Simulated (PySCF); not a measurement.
# ReO₄−: NMR shieldings

What do calculations give for the NMR shieldings of ReO₄− (`[O]=[Re-](=[O])(=[O])=[O]`)?

Computed with PySCF 2.14.0 and routines of our own; the level stands in each step. Atoms count from 0.

3 further runs of the same task are left out: 3 for a basis unfit for spin-orbit shieldings.

### Step 1. The starting structure

5 atoms, charge -1, multiplicity 1; geometry from: GFN2-xTB.

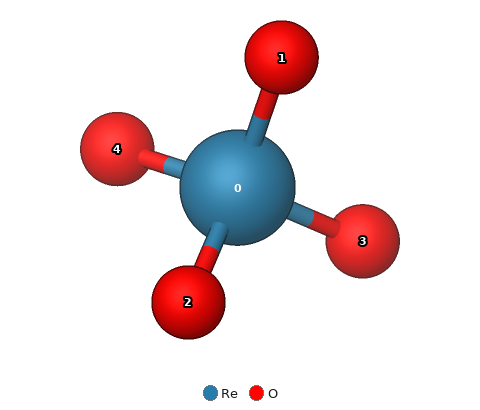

The starting geometry (rhenium blue, oxygen red); sticks join atoms by distance alone.

### Step 2. NMR shieldings: PBE/x2c-SVPall-2c Re:us-x2c-SVPall-2c, spin-free

Job settings and geometry (Å):

```
{"job": {"xc": "PBE", "basis": {"default": "x2c-SVPall-2c", "Re": "us-x2c-SVPall-2c"}, "rel": "sf", "kind": "hnmr"}, "charge": -1, "multiplicity": 1}
Re    -0.000030     0.000050    -0.000020
O      0.010230    -0.017420     1.692720
O      1.592590     0.010060    -0.573880
O     -0.805150     1.385830    -0.545120
O     -0.797650    -1.378510    -0.573690
```

With the program's defaults for keys left out, this is: PBE/x2c-SVPall-2c Re:us-x2c-SVPall-2c GIAO NMR shielding, spin-free X2C, Gaussian nuclei, gas phase.

Started as:

```
OMP_NUM_THREADS=1 python heavy_run.py task.json out
```

One launch serves the whole session: the jobs run in the order shown.

What it wrote:

```text
spin-free SCF
coarse grid: 29656 points
cycle   1  E = -16991.3682833908  dE =  1.922e+00  |g| = 3.694e+00  |ddm| = 2.808e+01
cycle   2  E = -16975.0908843305  dE =  1.628e+01  |g| = 1.020e+01  |ddm| = 1.541e+01
cycle   3  E = -16992.8853805567  dE = -1.779e+01  |g| = 2.492e+00  |ddm| = 1.237e+01
cycle   4  E = -16993.0395537474  dE = -1.542e-01  |g| = 2.136e+00  |ddm| = 2.251e+00
cycle   5  E = -16993.8906582074  dE = -8.511e-01  |g| = 4.364e-01  |ddm| = 1.619e+00
cycle   6  E = -16993.8783548210  dE =  1.230e-02  |g| = 4.851e-01  |ddm| = 4.832e-01
cycle   7  E = -16993.9171867022  dE = -3.883e-02  |g| = 1.924e-01  |ddm| = 3.741e-01
cycle   8  E = -16993.9241237904  dE = -6.937e-03  |g| = 1.790e-02  |ddm| = 1.408e-01
cycle   9  E = -16993.9240906896  dE =  3.310e-05  |g| = 2.158e-02  |ddm| = 2.369e-02
cycle  10  E = -16993.9241785406  dE = -8.785e-05  |g| = 5.407e-03  |ddm| = 1.693e-02
cycle  11  E = -16993.9241844434  dE = -5.903e-06  |g| = 1.023e-03  |ddm| = 4.715e-03
final grid: 60424 points
cycle  12  E = -16993.9420720472  dE = -1.601e-06  |g| = 3.655e-03  |ddm| = 3.978e-03
cycle  13  E = -16993.9420249429  dE =  4.710e-05  |g| = 1.568e-02  |ddm| = 1.316e-02
cycle  14  E = -16993.9420745656  dE = -4.962e-05  |g| = 5.769e-04  |ddm| = 1.082e-02
cycle  15  E = -16993.9420746032  dE = -3.765e-08  |g| = 1.967e-04  |ddm| = 5.918e-04
cycle  16  E = -16993.9420745997  dE =  3.554e-09  |g| = 2.571e-04  |ddm| = 2.576e-04
cycle  17  E = -16993.9420746100  dE = -1.036e-08  |g| = 2.076e-05  |ddm| = 1.800e-04
cycle  18  E = -16993.9420746101  dE = -4.366e-11  |g| = 1.780e-05  |ddm| = 2.544e-05
converged SCF energy = -16993.9420746101
check of the scalar solution
cycle   1  E = -16993.9420746100  dE = -1.699e+04  |FDS-SDF| = 3.118e+00
cycle   2  E = -16993.9521450657  dE = -1.007e-02  |FDS-SDF| = 6.368e-03
cycle   3  E = -16993.9521443069  dE =  7.588e-07  |FDS-SDF| = 2.864e-03
cycle   4  E = -16993.9521399085  dE =  4.398e-06  |FDS-SDF| = 5.745e-03
cycle   5  E = -16993.9521452528  dE = -5.344e-06  |FDS-SDF| = 3.321e-04
cycle   6  E = -16993.9521452517  dE =  1.037e-09  |FDS-SDF| = 3.275e-04
cycle   7  E = -16993.9521452726  dE = -2.087e-08  |FDS-SDF| = 6.708e-05
converged, E = -16993.9521452726

Field gradients (au) and densities at the nuclei (bohr^-3)
atom        Vxx        Vyy        Vzz        centre      nuclear mean
  0 Re    -0.0056    -0.0388     0.0444    1363041.577    1329212.481
  1 O     -0.0772    -0.0775     0.1546        287.070        287.070
  2 O     -0.0773    -0.0774     0.1547        287.070        287.070
  3 O     -0.0769    -0.0775     0.1543        287.070        287.070
  4 O     -0.0769    -0.0775     0.1544        287.070        287.070
without picture change
  0 Re                          -0.0324                   3558627.662

Core orbital energies (eV)
atom   shell        mean    spread
  0 Re 1s       -71404.796   0.000
  0 Re 2s       -12376.381   0.000
  0 Re 3s        -2863.158   0.000
  0 Re 4s         -593.993   0.000
  0 Re 5s          -81.476   0.000
  0 Re 2p       -10840.591   0.015
  0 Re 3p        -2407.659   0.003
  0 Re 4p         -443.719   0.001
  0 Re 5p          -44.006   0.000
  0 Re 3d        -1872.544   0.003
  0 Re 4d         -250.468   0.007
  0 Re 4f          -38.008   0.054

Shielding tensors (ppm)
atom      isotropic    diamagn.    paramagn.     s11        s22        s33       span
  0 Re      233.98     9074.96    -8840.98     233.77     233.92     234.23       0.46
  1 O      -184.61      401.32     -585.93    -199.57    -199.40    -154.86      44.71
  2 O      -184.62      401.32     -585.94    -199.53    -199.43    -154.88      44.65
  3 O      -184.63      401.32     -585.95    -199.54    -199.48    -154.85      44.69
  4 O      -184.62      401.32     -585.94    -199.53    -199.44    -154.88      44.65
```

Wall time 13 s (1 thread of AMD EPYC 7R43, shared host); peak memory 0.74 GiB.

### Step 3. NMR shieldings: PBE/x2c-SVPall-2c Re:us-x2c-SVPall-2c in water, spin-free

Job settings and geometry (Å):

```
{"job": {"xc": "PBE", "basis": {"default": "x2c-SVPall-2c", "Re": "us-x2c-SVPall-2c"}, "rel": "sf", "solvent": "water", "kind": "hnmr"}, "charge": -1, "multiplicity": 1}
Re    -0.000030     0.000050    -0.000020
O      0.010230    -0.017420     1.692720
O      1.592590     0.010060    -0.573880
O     -0.805150     1.385830    -0.545120
O     -0.797650    -1.378510    -0.573690
```

With the program's defaults for keys left out, this is: PBE/x2c-SVPall-2c Re:us-x2c-SVPall-2c GIAO NMR shielding, spin-free X2C, Gaussian nuclei, IEF-PCM water.

What it wrote:

```text
spin-free SCF
coarse grid: 29656 points
cycle   1  E = -16991.4984272210  dE =  1.792e+00  |g| = 3.664e+00  |ddm| = 2.808e+01
cycle   2  E = -16976.3082851945  dE =  1.519e+01  |g| = 9.947e+00  |ddm| = 1.484e+01
cycle   3  E = -16993.1262997928  dE = -1.682e+01  |g| = 2.289e+00  |ddm| = 1.185e+01
cycle   4  E = -16993.5788765624  dE = -4.526e-01  |g| = 1.491e+00  |ddm| = 1.914e+00
cycle   5  E = -16993.9641414348  dE = -3.853e-01  |g| = 5.066e-01  |ddm| = 1.305e+00
cycle   6  E = -16994.0031187391  dE = -3.898e-02  |g| = 2.122e-01  |ddm| = 3.665e-01
cycle   7  E = -16994.0063412163  dE = -3.222e-03  |g| = 1.576e-01  |ddm| = 1.925e-01
cycle   8  E = -16994.0112898430  dE = -4.949e-03  |g| = 1.390e-02  |ddm| = 1.164e-01
cycle   9  E = -16994.0113232610  dE = -3.342e-05  |g| = 5.126e-03  |ddm| = 1.233e-02
cycle  10  E = -16994.0113280151  dE = -4.754e-06  |g| = 1.217e-03  |ddm| = 4.722e-03
final grid: 60424 points
cycle  11  E = -16994.0292135156  dE =  2.278e-07  |g| = 4.795e-03  |ddm| = 4.662e-03
cycle  12  E = -16994.0291483961  dE =  6.512e-05  |g| = 1.865e-02  |ddm| = 1.605e-02
cycle  13  E = -16994.0292180085  dE = -6.961e-05  |g| = 3.214e-04  |ddm| = 1.286e-02
cycle  14  E = -16994.0292179649  dE =  4.365e-08  |g| = 6.053e-04  |ddm| = 5.496e-04
cycle  15  E = -16994.0292180250  dE = -6.015e-08  |g| = 9.594e-05  |ddm| = 4.294e-04
cycle  16  E = -16994.0292180265  dE = -1.441e-09  |g| = 1.197e-05  |ddm| = 9.291e-05
converged SCF energy = -16994.0292180265
check of the scalar solution
cycle   1  E = -16994.0292180265  dE = -1.699e+04  |FDS-SDF| = 3.118e+00
cycle   2  E = -16994.0392912635  dE = -1.007e-02  |FDS-SDF| = 6.371e-03
cycle   3  E = -16994.0392905147  dE =  7.488e-07  |FDS-SDF| = 2.864e-03
cycle   4  E = -16994.0392864472  dE =  4.068e-06  |FDS-SDF| = 5.584e-03
cycle   5  E = -16994.0392914651  dE = -5.018e-06  |FDS-SDF| = 2.309e-04
cycle   6  E = -16994.0392914729  dE = -7.836e-09  |FDS-SDF| = 7.543e-05
converged, E = -16994.0392914729

Field gradients (au) and densities at the nuclei (bohr^-3)
atom        Vxx        Vyy        Vzz        centre      nuclear mean
  0 Re    -0.0057    -0.0386     0.0444    1363041.564    1329212.468
  1 O     -0.0789    -0.0791     0.1581        287.060        287.060
  2 O     -0.0790    -0.0791     0.1581        287.060        287.060
  3 O     -0.0786    -0.0792     0.1578        287.061        287.060
  4 O     -0.0787    -0.0791     0.1578        287.060        287.060
without picture change
  0 Re                          -0.0322                   3558627.626

Core orbital energies (eV)
atom   shell        mean    spread
  0 Re 1s       -71409.513   0.000
  0 Re 2s       -12381.098   0.000
  0 Re 3s        -2867.874   0.000
  0 Re 4s         -598.710   0.000
  0 Re 5s          -86.191   0.000
  0 Re 2p       -10845.307   0.015
  0 Re 3p        -2412.376   0.003
  0 Re 4p         -448.435   0.001
  0 Re 5p          -48.720   0.000
  0 Re 3d        -1877.261   0.005
  0 Re 4d         -255.184   0.007
  0 Re 4f          -42.724   0.054

Shielding tensors (ppm)
atom      isotropic    diamagn.    paramagn.     s11        s22        s33       span
  0 Re      234.70     9074.74    -8840.04     234.48     234.63     234.99       0.51
  1 O      -182.23      401.29     -583.52    -197.35    -197.17    -152.17      45.18
  2 O      -182.27      401.29     -583.56    -197.37    -197.23    -152.21      45.15
  3 O      -182.26      401.29     -583.55    -197.34    -197.27    -152.19      45.15
  4 O      -182.25      401.29     -583.54    -197.33    -197.24    -152.19      45.14
```

Wall time 13 s (1 thread of AMD EPYC 7R43, shared host); peak memory 0.74 GiB.

### Step 4. NMR shieldings: PBE/x2c-SVPall-2c Re:us-x2c-SVPall-2c in dichloromethane, spin-free

Job settings and geometry (Å):

```
{"job": {"xc": "PBE", "basis": {"default": "x2c-SVPall-2c", "Re": "us-x2c-SVPall-2c"}, "rel": "sf", "solvent": "dichloromethane", "kind": "hnmr"}, "charge": -1, "multiplicity": 1}
Re    -0.000030     0.000050    -0.000020
O      0.010230    -0.017420     1.692720
O      1.592590     0.010060    -0.573880
O     -0.805150     1.385830    -0.545120
O     -0.797650    -1.378510    -0.573690
```

With the program's defaults for keys left out, this is: PBE/x2c-SVPall-2c Re:us-x2c-SVPall-2c GIAO NMR shielding, spin-free X2C, Gaussian nuclei, IEF-PCM dichloromethane.

What it wrote:

```text
spin-free SCF
coarse grid: 29656 points
cycle   1  E = -16991.4826904114  dE =  1.807e+00  |g| = 3.669e+00  |ddm| = 2.808e+01
cycle   2  E = -16976.1337946733  dE =  1.535e+01  |g| = 9.985e+00  |ddm| = 1.492e+01
cycle   3  E = -16993.0947912820  dE = -1.696e+01  |g| = 2.320e+00  |ddm| = 1.193e+01
cycle   4  E = -16993.5299696000  dE = -4.352e-01  |g| = 1.558e+00  |ddm| = 1.954e+00
cycle   5  E = -16993.9563948095  dE = -4.264e-01  |g| = 5.019e-01  |ddm| = 1.342e+00
cycle   6  E = -16993.9944886828  dE = -3.809e-02  |g| = 2.103e-01  |ddm| = 3.601e-01
cycle   7  E = -16993.9980418183  dE = -3.553e-03  |g| = 1.494e-01  |ddm| = 1.869e-01
cycle   8  E = -16994.0024897246  dE = -4.448e-03  |g| = 1.490e-02  |ddm| = 1.115e-01
cycle   9  E = -16994.0025291093  dE = -3.938e-05  |g| = 4.916e-03  |ddm| = 1.253e-02
cycle  10  E = -16994.0025335405  dE = -4.431e-06  |g| = 1.179e-03  |ddm| = 4.429e-03
final grid: 60424 points
cycle  11  E = -16994.0204193121  dE =  1.175e-09  |g| = 4.647e-03  |ddm| = 4.538e-03
cycle  12  E = -16994.0203554532  dE =  6.386e-05  |g| = 1.839e-02  |ddm| = 1.580e-02
cycle  13  E = -16994.0204235628  dE = -6.811e-05  |g| = 2.886e-04  |ddm| = 1.269e-02
cycle  14  E = -16994.0204235412  dE =  2.161e-08  |g| = 4.613e-04  |ddm| = 4.598e-04
cycle  15  E = -16994.0204235740  dE = -3.282e-08  |g| = 1.553e-04  |ddm| = 3.665e-04
cycle  16  E = -16994.0204235778  dE = -3.736e-09  |g| = 1.481e-05  |ddm| = 1.317e-04
converged SCF energy = -16994.0204235778
check of the scalar solution
cycle   1  E = -16994.0204235777  dE = -1.699e+04  |FDS-SDF| = 3.118e+00
cycle   2  E = -16994.0304964884  dE = -1.007e-02  |FDS-SDF| = 6.373e-03
cycle   3  E = -16994.0304957035  dE =  7.849e-07  |FDS-SDF| = 2.907e-03
cycle   4  E = -16994.0304914940  dE =  4.209e-06  |FDS-SDF| = 5.681e-03
cycle   5  E = -16994.0304966916  dE = -5.198e-06  |FDS-SDF| = 2.341e-04
cycle   6  E = -16994.0304966997  dE = -8.098e-09  |FDS-SDF| = 9.324e-05
cycle   7  E = -16994.0304966984  dE =  1.306e-09  |FDS-SDF| = 1.207e-04
cycle   8  E = -16994.0304967011  dE = -2.725e-09  |FDS-SDF| = 9.550e-07
converged, E = -16994.0304967011

Field gradients (au) and densities at the nuclei (bohr^-3)
atom        Vxx        Vyy        Vzz        centre      nuclear mean
  0 Re    -0.0059    -0.0387     0.0445    1363041.569    1329212.472
  1 O     -0.0785    -0.0788     0.1573        287.062        287.062
  2 O     -0.0786    -0.0787     0.1573        287.062        287.062
  3 O     -0.0782    -0.0788     0.1570        287.062        287.062
  4 O     -0.0782    -0.0788     0.1570        287.062        287.062
without picture change
  0 Re                          -0.0322                   3558627.638

Core orbital energies (eV)
atom   shell        mean    spread
  0 Re 1s       -71409.044   0.000
  0 Re 2s       -12380.629   0.000
  0 Re 3s        -2867.406   0.000
  0 Re 4s         -598.241   0.000
  0 Re 5s          -85.723   0.000
  0 Re 2p       -10844.839   0.015
  0 Re 3p        -2411.907   0.003
  0 Re 4p         -447.967   0.001
  0 Re 5p          -48.253   0.000
  0 Re 3d        -1876.792   0.005
  0 Re 4d         -254.716   0.007
  0 Re 4f          -42.256   0.054

Shielding tensors (ppm)
atom      isotropic    diamagn.    paramagn.     s11        s22        s33       span
  0 Re      234.65     9074.78    -8840.13     234.44     234.58     234.93       0.49
  1 O      -182.43      401.28     -583.70    -197.45    -197.28    -152.55      44.91
  2 O      -182.53      401.27     -583.80    -197.57    -197.38    -152.65      44.92
  3 O      -182.52      401.28     -583.80    -197.50    -197.45    -152.60      44.90
  4 O      -182.51      401.28     -583.78    -197.51    -197.40    -152.62      44.89
```

It took 14 s on 1 thread of AMD EPYC 7R43, shared host; peak memory 0.77 GiB.

### Step 5. Shieldings side by side

```tsv
run	O1	O4	O3	O2	Re0	time
step 2, PBE/x2c-SVPall-2c Re:us-x2c-SVPall-2c, spin-free	-184.6	-184.6	-184.6	-184.6	234.0	13 s
step 3, PBE/x2c-SVPall-2c Re:us-x2c-SVPall-2c in water, spin-free	-182.2	-182.3	-182.3	-182.3	234.7	13 s
step 4, PBE/x2c-SVPall-2c Re:us-x2c-SVPall-2c in dichloromethane, spin-free	-182.4	-182.5	-182.5	-182.5	234.7	14 s
```

### Step 6. Results

| quantity | value |
| --- | --- |
| shieldings (step 2, PBE/x2c-SVPall-2c Re:us-x2c-SVPall-2c, spin-free) | Re0 234.0, O1 -184.6, O2 -184.6, O3 -184.6, O4 -184.6 ppm |
| shieldings (step 3, PBE/x2c-SVPall-2c Re:us-x2c-SVPall-2c in water, spin-free) | Re0 234.7, O1 -182.2, O2 -182.3, O3 -182.3, O4 -182.3 ppm |
| shieldings (step 4, PBE/x2c-SVPall-2c Re:us-x2c-SVPall-2c in dichloromethane, spin-free) | Re0 234.7, O1 -182.4, O2 -182.5, O3 -182.5, O4 -182.5 ppm |

**Reading.** A continuum can't give the shift that close solvent molecules cause at an ion. O1 (with its equivalent atoms) moves most between the runs, by 2 ppm; the labels say what changes from run to run. No run holds spin-orbit coupling, which is large for shieldings at and beside heavy atoms. The geometry comes from tight binding, which is rough for metal atoms, and these values hang on it.
